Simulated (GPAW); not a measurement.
**Run report: CH3NaO, convergence calculation**

- system: CH3NaO
- method: PBE/dzp, RKS, scalar-relativistic datasets (GPAW 26.7.0)

The geometry comes from this level: GFN2-xTB.

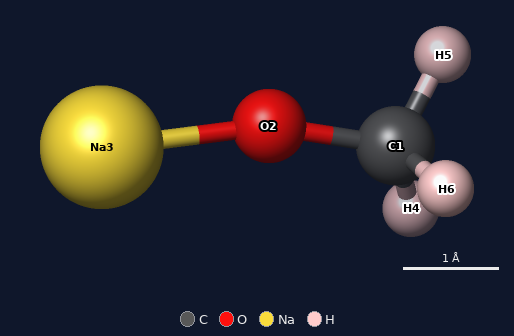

*The structure (ball-and-stick view, seen at a tilt; atoms are numbered from 1 in the order of the input). Sticks mark near contacts.*

Input (run_conv.py):
```python
import numpy as np
from ase.io import read
from ase.units import Debye
from gpaw import GPAW

atoms = read("run.xyz")
atoms.center(vacuum=4.5)

energies, dipoles, levels = [], [], []
for width in [0.01, 0.1, 0.3, 0.5, 1.0]:
    gpaw_calc = GPAW(mode="lcao",
                     basis="dzp",
                     h=0.2,
                     xc="PBE",
                     maxiter=100,
                     txt=None,
                     occupations={'name': 'fermi-dirac', 'width': width})
    atoms.calc = gpaw_calc
    energies.append(atoms.get_potential_energy())
    dipoles.append(np.linalg.norm(atoms.get_dipole_moment()) / Debye)
    levels.append(gpaw_calc.get_homo_lumo())
    print(f'width = {width}: E = {energies[-1]:.4f} eV, dipole = {dipoles[-1]:.3f} D, HOMO = {levels[-1][0]:.3f} eV, {gpaw_calc.get_number_of_iterations()} iterations')
```

File run.xyz:
```
6

C      0.513210    -0.185050     0.073120
O     -0.682490     0.442230    -0.162750
Na    -2.446800     0.829870    -0.328980
H      0.623850    -1.112320    -0.513920
H      1.348400     0.479110    -0.202810
H      0.643830    -0.453830     1.135340
```

Hardware: 1 thread of Arm Neoverse N1, 24 GiB of memory available, shared host.

Launched with:
```bash
python3 run_conv.py
```

The program's output:
```
width = 0.01: E = -25.7582 eV, dipole = 6.341 D, HOMO = -3.254 eV, 10 iterations
width = 0.1: E = -25.7575 eV, dipole = 6.329 D, HOMO = -3.258 eV, 10 iterations
width = 0.3: E = -25.7032 eV, dipole = 4.942 D, HOMO = -3.687 eV, 11 iterations
width = 0.5: E = -25.6884 eV, dipole = 3.314 D, HOMO = -4.229 eV, 10 iterations
width = 1.0: E = -25.7138 eV, dipole = 0.545 D, HOMO = -5.503 eV, 10 iterations
```

Key numbers:

| quantity | value |
| --- | --- |
| outcome | converged |
| wall time | 59 s |
| peak memory | 0.63 GiB |
